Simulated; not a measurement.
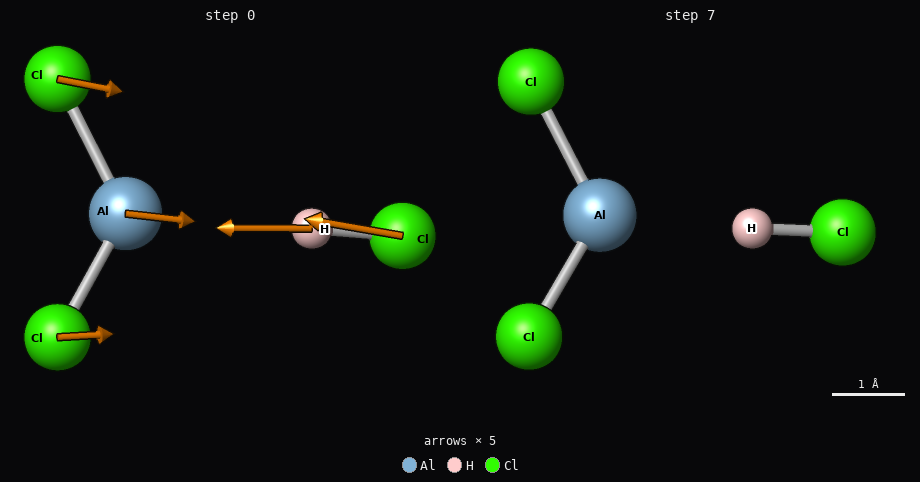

The structure of AlHCl₃ (multiplicity 2) before (left) and after (right) a relaxation, at one scale. The orange arrows give the displacements, 5 times their true length.

The picture is a ball-and-stick view, seen at a tilt.

The run was meant to prepare an end point of a later path (reaction) calculation, from a guessed geometry; whether the relaxed structure still is that end point isn't judged here.

Method: UKS PBE-D4/def2-SVP.

The input:
```yaml
crystal:
  periodic: [false, false, false]
  atoms:
    - { symbol: Al, position_ang: [0.0, 0.0, -0.356266] }
    - { symbol: H, position_ang: [0.0, 0.0, 2.401287] }
    - { symbol: Cl, position_ang: [1.868609, 0.0, -1.364538] }
    - { symbol: Cl, position_ang: [-1.868609, 0.0, -1.364538] }
    - { symbol: Cl, position_ang: [0.0, 0.0, 3.744054] }
magnetization:
  spin_polarized: true
  initial_magnetization: 1
basis:
  gaussian: { orbitals: def2-SVP }
hamiltonian:
  xc: pbe
  dispersion: d4
relax:
  f_tol: 0.03
  max_steps: 50
```

Launched with:
```bash
dft run input.yaml --threads 2 --pin off --max-ram 3072MiB --backend cpu --events-out ev --progress --plain --runs-dir out
```

Q: What changed between the two?

A: The largest move after the best rigid fit is that of Cl5, 0.30 Å. Largest moves by element: Cl 0.30 Å, H 0.29 Å, Al 0.21 Å. Among the contacts that change: Al1–H2 2.758 → 2.257 Å, Al1–Cl3 2.123 → 2.115 Å, H2–Cl5 1.343 → 1.339 Å. Over 5 accepted moves (7 points after the start) the energy falls by 0.052 eV. The largest force component goes from 0.87 to 0.0099 eV/Å. The line search rejected the trial steps at points 2, 4 of the run, counted from 0. The run took 16 s on 2 threads of Arm Neoverse V1 (shared host), peak memory 0.15 GiB.

Limits of the set-up: the start holds two separate molecules, 2.8 Å apart at their closest, whose relative position is a soft coordinate.
